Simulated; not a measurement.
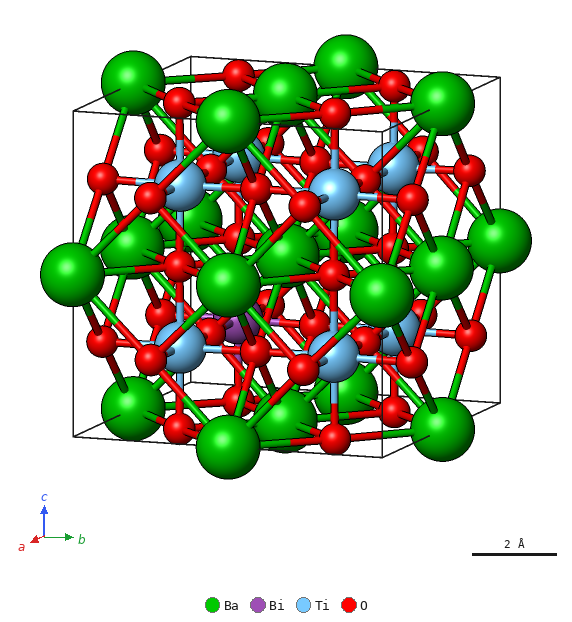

**Figure 1.** The input geometry (ball-and-stick view of the cell of the calculation, seen slightly off an axis).

# Run report: Ba₇BiTi₇O₂₄ (charge +1), geometry relaxation (part 1 of 2)

Ba₇BiTi₇O₂₄ (defect cell, 39 atoms in the cell, total charge +1), computed with DFT, PBEsol, PAW, plane waves.

### Input file
```yaml
crystal:
  lattice:
    - [7.940420, 0.000000, 0.000000]
    - [0.000000, 7.940420, 0.000000]
    - [0.000000, 0.000000, 7.940420]
  atoms:
    - { symbol: Ba, position: [0.999644, 0.997956, 0.497414] }
    - { symbol: Ba, position: [0.999260, 0.501080, 0.000239] }
    - { symbol: Ba, position: [0.999284, 0.501867, 0.497632] }
    - { symbol: Ba, position: [0.503582, 0.005666, 0.003627] }
    - { symbol: Ba, position: [0.499958, 0.000637, 0.498161] }
    - { symbol: Ba, position: [0.501964, 0.496525, 0.996999] }
    - { symbol: Ba, position: [0.497191, 0.501061, 0.503916] }
    - { symbol: Bi, position: [0.245972, 0.246683, 0.250607] }
    - { symbol: Ti, position: [0.247317, 0.249094, 0.750837] }
    - { symbol: Ti, position: [0.246154, 0.752254, 0.250503] }
    - { symbol: Ti, position: [0.251533, 0.751111, 0.747888] }
    - { symbol: Ti, position: [0.745898, 0.250128, 0.248473] }
    - { symbol: Ti, position: [0.745541, 0.249916, 0.745404] }
    - { symbol: Ti, position: [0.749385, 0.747466, 0.252717] }
    - { symbol: Ti, position: [0.750552, 0.750068, 0.751062] }
    - { symbol: O, position: [0.251217, 0.249854, 0.999538] }
    - { symbol: O, position: [0.255337, 0.252944, 0.500321] }
    - { symbol: O, position: [0.248086, 0.752440, 0.998386] }
    - { symbol: O, position: [0.252557, 0.749022, 0.500777] }
    - { symbol: O, position: [0.752054, 0.249129, 0.998613] }
    - { symbol: O, position: [0.750653, 0.248603, 0.497775] }
    - { symbol: O, position: [0.746898, 0.750133, 0.997861] }
    - { symbol: O, position: [0.754609, 0.748650, 0.502795] }
    - { symbol: O, position: [0.002150, 0.252448, 0.252400] }
    - { symbol: O, position: [0.002599, 0.250925, 0.749510] }
    - { symbol: O, position: [0.999251, 0.744163, 0.253325] }
    - { symbol: O, position: [0.996478, 0.747841, 0.754363] }
    - { symbol: O, position: [0.500086, 0.251511, 0.248306] }
    - { symbol: O, position: [0.499511, 0.254905, 0.751578] }
    - { symbol: O, position: [0.500177, 0.752762, 0.254202] }
    - { symbol: O, position: [0.498658, 0.752665, 0.751260] }
    - { symbol: O, position: [0.248820, 0.000001, 0.248566] }
    - { symbol: O, position: [0.248690, 0.995590, 0.754085] }
    - { symbol: O, position: [0.253989, 0.498435, 0.248507] }
    - { symbol: O, position: [0.252653, 0.499759, 0.750151] }
    - { symbol: O, position: [0.751419, 0.000609, 0.250865] }
    - { symbol: O, position: [0.749710, 0.001952, 0.749679] }
    - { symbol: O, position: [0.748861, 0.495940, 0.251514] }
    - { symbol: O, position: [0.751954, 0.498367, 0.751445] }
  symmetry: { detect: false }
kpoints:
  mp_grid: { grid: [1, 1, 1], shift: [0.25, 0.25, 0.25] }
hamiltonian:
  xc: pbesol
total_charge: 1
scf:
  occupations: { method: fermi_dirac, width: 0.01 }
relax:
  f_tol: 0.03
  max_steps: 80
  escape_saddle: false
  adjacent_minimum: "off"
output:
  forces: true
  eigenvalues: true
  populations: true
  charged_corrections: { epsilon: 300 }
  write_density: true
  write_potential: true
  elf: true
  volumetric_format: npy
```

Hardware: 8 threads of Intel Xeon, 14 GiB of memory available, shared host.

Launched with:
```bash
dft run in.yaml --threads 8 --pin off --max-ram 13300MiB --runs-dir r --events-out ev --progress --plain
```

### The program's output
```
Pseudopotentials: kind: paw
Functional definition: PBEsol
  exchange = pbesol_x
  correlation = pbesol_c
Crystal: 39 atoms, lattice volume = 500.646 Å³
Basis set: ecut = 420 eV, 9795 PW (Γ), exchange–correlation on 108×108×108 points (8 copies of the dense FFT grid, shifted against one another)
Bands: 195, of which v1, the nominal top of the filled ones, is band 156 counted from 1 (155 counted from 0)
Symmetry: 1 space group operations
k-points: 1
Non-local potential: Ba, projectors of the file, l = 0: 3, l = 1: 2, l = 2: 2, l = 3: 2
Non-local potential: Bi, projectors of the file, l = 0: 2, l = 1: 2, l = 2: 2, l = 3: 2
Non-local potential: Ti, projectors of the file, l = 0: 3, l = 1: 2, l = 2: 3, l = 3: 1
Non-local potential: O, projectors of the file, l = 0: 2, l = 1: 2, l = 2: 1
PAW form: soft (Blöchl's): semilocal exchange-correlation on the pseudo side does not see the compensation charge
PAW frozen core: Ba, regenerated for the run's functional, and the local potential with it (the file was generated under x = pbe(κ = 0.804, μ = 0.2195149727645171), c = pbe(β = 0.06672455060314922))
PAW frozen core: Bi, regenerated for the run's functional, and the local potential with it (the file was generated under x = pbe(κ = 0.804, μ = 0.2195149727645171), c = pbe(β = 0.06672455060314922))
PAW frozen core: Ti, regenerated for the run's functional, and the local potential with it (the file was generated under x = pbe(κ = 0.804, μ = 0.2195149727645171), c = pbe(β = 0.06672455060314922))
PAW frozen core: O, regenerated for the run's functional, and the local potential with it (the file was generated under x = pbe(κ = 0.804, μ = 0.2195149727645171), c = pbe(β = 0.06672455060314922))
PAW one-centre angular grid: Ba, 194 points (default); XC on 64 Gauss nodes
PAW one-centre angular grid: Bi, 590 points (default); XC on 64 Gauss nodes
PAW one-centre angular grid: Ti, 590 points (default); XC on 64 Gauss nodes
PAW one-centre angular grid: O, 110 points (default); XC on 64 Gauss nodes
Initial density: superposition of atomic densities (neutral atoms scaled as one to the charged cell's electrons: chi_scale 0, normalization atom), corrected by the library's trained network
Initial wavefunctions: pseudopotential atomic-orbital guess
Functional: x = pbesol(κ = 0.804, μ = 0.12345679012345678), c = pbesol(β = 0.046)
SCF iter   1: F=—  HF=-84118.865701 eV  |F-HF|=—  |Δ(HF+E_count)|=         —  Δρ=3.05e-2  dr2=6.76e0  ethr=1.77e-3  ⟨swp⟩=7.0  Hψ=879  notcnv=0  defer=1
preconditioner: auto → LDOS  [insulator: Δε(μ)=0.023 eV  Ē_g=12.297 eV  σ=0.010 eV  W_gap=0.51  n_scr=146 (ndim 8)  ℏωp=26.6 eV  f_vac=0.031  D(μ)=75.48/eV (n_scr^D=1212)  ε∞_Penn≈5.7  β→1.0]
SCF iter   2: F=—  HF=-84119.625342 eV  |F-HF|=—  |Δ(HF+E_count)|=   7.60e-1  Δρ=4.30e-2  dr2=1.01e1  ethr=1.77e-3  ⟨swp⟩=3.0  Hψ=546  notcnv=0  defer=31
SCF iter   3: F=—  HF=-84118.508502 eV  |F-HF|=—  |Δ(HF+E_count)|=    1.12e0  Δρ=2.75e-2  dr2=4.07e0  ethr=1.77e-3  ⟨swp⟩=3.0  Hψ=245  notcnv=0  defer=31
SCF iter   4: F=—  HF=-84118.179584 eV  |F-HF|=—  |Δ(HF+E_count)|=   3.29e-1  Δρ=2.33e-2  dr2=3.69e0  ethr=1.30e-3  ⟨swp⟩=3.0  Hψ=249  notcnv=0  defer=31
SCF iter   5: F=—  HF=-84118.069041 eV  |F-HF|=—  |Δ(HF+E_count)|=   1.11e-1  Δρ=1.34e-2  dr2=1.27e0  ethr=1.18e-3  ⟨swp⟩=1.0  Hψ=225  notcnv=0  defer=31
SCF iter   6: F=—  HF=-84118.016616 eV  |F-HF|=—  |Δ(HF+E_count)|=   5.24e-2  Δρ=7.33e-3  dr2=3.87e-1  ethr=4.06e-4  ⟨swp⟩=2.0  Hψ=169  notcnv=0  defer=32
SCF iter   7: F=—  HF=-84118.018838 eV  |F-HF|=—  |Δ(HF+E_count)|=   2.22e-3  Δρ=5.39e-3  dr2=1.89e-1  ethr=1.24e-4  ⟨swp⟩=2.0  Hψ=233  notcnv=0  defer=32
SCF iter   8: F=—  HF=-84118.015253 eV  |F-HF|=—  |Δ(HF+E_count)|=   3.59e-3  Δρ=4.85e-3  dr2=1.64e-1  ethr=6.06e-5  ⟨swp⟩=2.0  Hψ=240  notcnv=0  defer=32
SCF iter   9: F=—  HF=-84118.010682 eV  |F-HF|=—  |Δ(HF+E_count)|=   4.57e-3  Δρ=4.49e-3  dr2=1.45e-1  ethr=5.26e-5  ⟨swp⟩=2.0  Hψ=169  notcnv=0  defer=32
SCF iter  10: F=—  HF=-84118.006296 eV  |F-HF|=—  |Δ(HF+E_count)|=   4.39e-3  Δρ=3.93e-3  dr2=1.02e-1  ethr=4.64e-5  ⟨swp⟩=2.0  Hψ=169  notcnv=0  defer=32
SCF iter  11: F=—  HF=-84118.003636 eV  |F-HF|=—  |Δ(HF+E_count)|=   2.66e-3  Δρ=2.66e-3  dr2=4.94e-2  ethr=3.27e-5  ⟨swp⟩=2.0  Hψ=169  notcnv=0  defer=32
SCF iter  12: F=—  HF=-84118.001650 eV  |F-HF|=—  |Δ(HF+E_count)|=   1.99e-3  Δρ=1.94e-3  dr2=2.47e-2  ethr=1.58e-5  ⟨swp⟩=2.0  Hψ=230  notcnv=0  defer=32
SCF iter  13: F=—  HF=-84118.001160 eV  |F-HF|=—  |Δ(HF+E_count)|=   4.91e-4  Δρ=1.65e-3  dr2=1.88e-2  ethr=7.91e-6  ⟨swp⟩=2.0  Hψ=169  notcnv=0  defer=32
SCF iter  14: F=—  HF=-84117.999791 eV  |F-HF|=—  |Δ(HF+E_count)|=   1.37e-3  Δρ=1.28e-3  dr2=1.15e-2  ethr=6.02e-6  ⟨swp⟩=2.0  Hψ=231  notcnv=0  defer=32
SCF iter  15: F=—  HF=-84117.999482 eV  |F-HF|=—  |Δ(HF+E_count)|=   3.09e-4  Δρ=1.06e-3  dr2=8.02e-3  ethr=3.68e-6  ⟨swp⟩=2.0  Hψ=231  notcnv=0  defer=32
SCF iter  16: F=—  HF=-84117.999275 eV  |F-HF|=—  |Δ(HF+E_count)|=   2.07e-4  Δρ=8.22e-4  dr2=5.39e-3  ethr=2.57e-6  ⟨swp⟩=2.0  Hψ=231  notcnv=0  defer=32
SCF iter  17: F=—  HF=-84117.999156 eV  |F-HF|=—  |Δ(HF+E_count)|=   1.19e-4  Δρ=4.71e-4  dr2=1.71e-3  ethr=1.73e-6  ⟨swp⟩=2.0  Hψ=164  notcnv=0  defer=32
SCF iter  18: F=—  HF=-84117.999150 eV  |F-HF|=—  |Δ(HF+E_count)|=   5.56e-6  Δρ=2.76e-4  dr2=5.33e-4  ethr=5.48e-7  ⟨swp⟩=2.0  Hψ=324  notcnv=0  defer=32
SCF iter  19: F=—  HF=-84117.999138 eV  |F-HF|=—  |Δ(HF+E_count)|=   1.23e-5  Δρ=2.16e-4  dr2=3.28e-4  ethr=1.71e-7  ⟨swp⟩=2.0  Hψ=290  notcnv=0  defer=32
SCF iter  20: F=—  HF=-84117.999157 eV  |F-HF|=—  |Δ(HF+E_count)|=   1.93e-5  Δρ=1.64e-4  dr2=1.88e-4  ethr=1.05e-7  ⟨swp⟩=1.0  Hψ=163  notcnv=0  defer=32
relax step   1: F+E_penalty+E_count = -84117.99912393 eV  Δ(F+E_penalty+E_count) = +0.000e0 eV  max|allowed force component| = 3.434e0 eV/Å  Δτ_max = 0.0000 Å  (25 SCF iters, dr2 threshold 2.25e-5 eV, accepted)
Initial density: handed on by an earlier stage of this run
Initial wavefunctions: those handed on with the density
preconditioner: auto → LDOS  [insulator: Δε(μ)=0.069 eV  Ē_g=12.431 eV  σ=0.010 eV  W_gap=0.94  n_scr=146 (ndim 8)  ℏωp=26.6 eV  f_vac=0.034  D(μ)=11.94/eV (n_scr^D=80)  ε∞_Penn≈5.6  β→1.0]
relax step   2: F+E_penalty+E_count = -84118.95177187 eV  Δ(F+E_penalty+E_count) = -9.526e-1 eV  max|allowed force component| = 1.070e0 eV/Å  Δτ_max = 0.1951 Å  (21 SCF iters, dr2 threshold 1.00e-4 eV, accepted)
preconditioner: auto → LDOS  [metal: Δε(μ)=0.020 eV  Ē_g=12.538 eV  σ=0.010 eV  W_gap=0.47  n_scr=146 (ndim 8)  ℏωp=26.6 eV  f_vac=0.030  D(μ)=81.45/eV (n_scr^D=1356)  β→1.0]
relax step   3: F+E_penalty+E_count = -84119.21523888 eV  Δ(F+E_penalty+E_count) = -2.635e-1 eV  max|allowed force component| = 4.553e-1 eV/Å  Δτ_max = 0.0997 Å  (20 SCF iters, dr2 threshold 7.16e-5 eV, accepted)
preconditioner: auto → LDOS  [metal: Δε(μ)=0.011 eV  Ē_g=12.673 eV  σ=0.010 eV  W_gap=0.26  n_scr=146 (ndim 8)  ℏωp=26.6 eV  f_vac=0.033  D(μ)=114.88/eV (n_scr^D=2300)  β→1.0]
relax step   4: F+E_penalty+E_count = -84119.08767431 eV  Δ(F+E_penalty+E_count) = +1.276e-1 eV  max|allowed force component| = 6.854e-1 eV/Å  Δτ_max = 0.1664 Å  (27 SCF iters, dr2 threshold 2.01e-5 eV, rejected (line search))
preconditioner: auto → LDOS  [insulator: Δε(μ)=0.038 eV  Ē_g=12.687 eV  σ=0.010 eV  W_gap=0.74  n_scr=146 (ndim 8)  ℏωp=26.6 eV  f_vac=0.032  D(μ)=53.41/eV (n_scr^D=738)  ε∞_Penn≈5.4  β→1.0]
relax step   5: F+E_penalty+E_count = -84119.34041801 eV  Δ(F+E_penalty+E_count) = -1.252e-1 eV  max|allowed force component| = 3.948e-1 eV/Å  Δτ_max = 0.0832 Å  (32 SCF iters, accepted)
preconditioner: auto → LDOS  [insulator: Δε(μ)=0.049 eV  Ē_g=12.652 eV  σ=0.010 eV  W_gap=0.84  n_scr=146 (ndim 8)  ℏωp=26.6 eV  f_vac=0.032  D(μ)=36.34/eV (n_scr^D=388)  ε∞_Penn≈5.4  β→1.0]
relax step   6: F+E_penalty+E_count = -84119.36351613 eV  Δ(F+E_penalty+E_count) = -2.310e-2 eV  max|allowed force component| = 2.587e-1 eV/Å  Δτ_max = 0.1000 Å  (19 SCF iters, dr2 threshold 2.82e-5 eV, accepted)
preconditioner: auto → LDOS  [metal: Δε(μ)=0.008 eV  Ē_g=12.666 eV  σ=0.010 eV  W_gap=0.19  n_scr=146 (ndim 8)  ℏωp=26.6 eV  f_vac=0.032  D(μ)=105.49/eV (n_scr^D=1934)  β→1.0]
SCF iter  14: F=—  HF=-84119.376169 eV  |F-HF|=—  |Δ(HF+E_count)|=   1.21e-6  Δρ=7.21e-5  dr2=4.35e-5  ethr=2.06e-8  ⟨swp⟩=2.0  Hψ=193  notcnv=0  defer=31
SCF iter  15: F=-84119.376149 eV  HF=-84119.376166 eV  |F-HF|=1.66e-5  |Δ(HF+E_count)|=   3.17e-6  Δρ=4.67e-5  dr2=1.87e-5  ethr=9.22e-9  ⟨swp⟩=21.0  Hψ=2107  notcnv=0
SCF 7 converged in 15 iterations: F = -84119.376149 eV  dr2 = 1.87e-5
  greatest PAW one-centre occupation: 0.999 electrons in one spin orbital (limit 2), on the Ti atom at site 14 (counted from 0), in its partial waves of l = 0
relax step   7: F+E_penalty+E_count = -84119.37614922 eV  Δ(F+E_penalty+E_count) = -1.263e-2 eV  max|allowed force component| = 1.684e-2 eV/Å  Δτ_max = 0.0362 Å  (15 SCF iters, dr2 threshold 2.88e-5 eV, accepted)
iter 1 solved again at ethr=5.96e-9 eV; its pass at ethr=3.10e-3 eV (dr2=1.86e-5 eV) is discarded
SCF iter   1: F=—  HF=-84119.376550 eV  |F-HF|=—  |Δ(HF+E_count)|=         —  Δρ=4.82e-5  dr2=1.85e-5  ethr=5.96e-9  ⟨swp⟩=1.0  Hψ=458  notcnv=0
preconditioner: auto → LDOS  [insulator: Δε(μ)=2.066 eV  Ē_g=12.726 eV  σ=0.010 eV  W_gap=0.61  n_scr=146 (ndim 8)  ℏωp=26.6 eV  f_vac=0.032  D(μ)=132.89/eV (n_scr^D=2800)  ε∞_Penn≈5.4  β→1.0]
SCF iter   2: F=—  HF=-84119.376167 eV  |F-HF|=—  |Δ(HF+E_count)|=   3.83e-4  Δρ=4.57e-5  dr2=1.76e-5  ethr=5.94e-9  ⟨swp⟩=2.0  Hψ=315  notcnv=0
SCF iter   3: F=—  HF=-84119.376166 eV  |F-HF|=—  |Δ(HF+E_count)|=   7.73e-7  Δρ=4.03e-5  dr2=1.32e-5  ethr=5.63e-9  ⟨swp⟩=2.0  Hψ=310  notcnv=0
SCF iter   4: F=—  HF=-84119.376165 eV  |F-HF|=—  |Δ(HF+E_count)|=   5.73e-7  Δρ=3.24e-5  dr2=8.34e-6  ethr=4.23e-9  ⟨swp⟩=1.0  Hψ=164  notcnv=0
SCF iter   5: F=—  HF=-84119.376165 eV  |F-HF|=—  |Δ(HF+E_count)|=   4.90e-7  Δρ=2.40e-5  dr2=3.46e-6  ethr=2.67e-9  ⟨swp⟩=1.0  Hψ=164  notcnv=0
SCF iter   6: F=—  HF=-84119.376165 eV  |F-HF|=—  |Δ(HF+E_count)|=   1.40e-7  Δρ=1.93e-5  dr2=2.41e-6  ethr=1.11e-9  ⟨swp⟩=2.0  Hψ=177  notcnv=0
SCF iter   7: F=—  HF=-84119.376165 eV  |F-HF|=—  |Δ(HF+E_count)|=   4.24e-8  Δρ=1.46e-5  dr2=1.34e-6  ethr=7.72e-10  ⟨swp⟩=2.0  Hψ=169  notcnv=0
SCF iter   8: F=—  HF=-84119.376165 eV  |F-HF|=—  |Δ(HF+E_count)|=   3.30e-8  Δρ=1.16e-5  dr2=9.91e-7  ethr=4.30e-10  ⟨swp⟩=1.0  Hψ=164  notcnv=0
SCF iter   9: F=—  HF=-84119.376165 eV  |F-HF|=—  |Δ(HF+E_count)|=   3.15e-8  Δρ=9.97e-6  dr2=7.20e-7  ethr=3.18e-10  ⟨swp⟩=1.0  Hψ=164  notcnv=0
SCF iter  10: F=—  HF=-84119.376165 eV  |F-HF|=—  |Δ(HF+E_count)|=   3.41e-8  Δρ=7.71e-6  dr2=4.45e-7  ethr=2.31e-10  ⟨swp⟩=2.0  Hψ=185  notcnv=0
SCF iter  11: F=—  HF=-84119.376165 eV  |F-HF|=—  |Δ(HF+E_count)|=   1.79e-8  Δρ=6.00e-6  dr2=2.44e-7  ethr=1.43e-10  ⟨swp⟩=2.0  Hψ=196  notcnv=0
SCF iter  12: F=—  HF=-84119.376165 eV  |F-HF|=—  |Δ(HF+E_count)|=   1.56e-8  Δρ=4.04e-6  dr2=1.03e-7  ethr=7.82e-11  ⟨swp⟩=2.0  Hψ=202  notcnv=0
SCF iter  13: F=-84119.376164 eV  HF=-84119.376165 eV  |F-HF|=4.49e-8  |Δ(HF+E_count)|=   4.26e-9  Δρ=3.00e-6  dr2=5.59e-8  ethr=3.21e-11  ⟨swp⟩=10.0  Hψ=1391  notcnv=0
SCF 8 converged in 13 iterations: F = -84119.376164 eV  dr2 = 5.59e-8
relax step   8: F+E_penalty+E_count = -84119.37616449 eV  Δ(F+E_penalty+E_count) = -1.527e-5 eV  max|allowed force component| = 1.647e-2 eV/Å  Δτ_max = 0.0000 Å  (13 SCF iters, accepted)
```

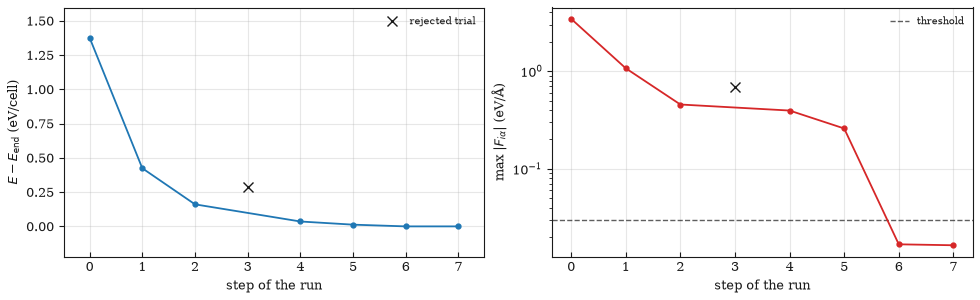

**Figure 2.** Progress of the relaxation, step by step (the first geometry is step 0 here and step 1 in the log).

Run time: the PBEsol relaxation behind this (39 atoms in its input) took 28 s of wall time on 8 threads of Intel Xeon 6975P-C. The machine was shared, and the program was a development build.
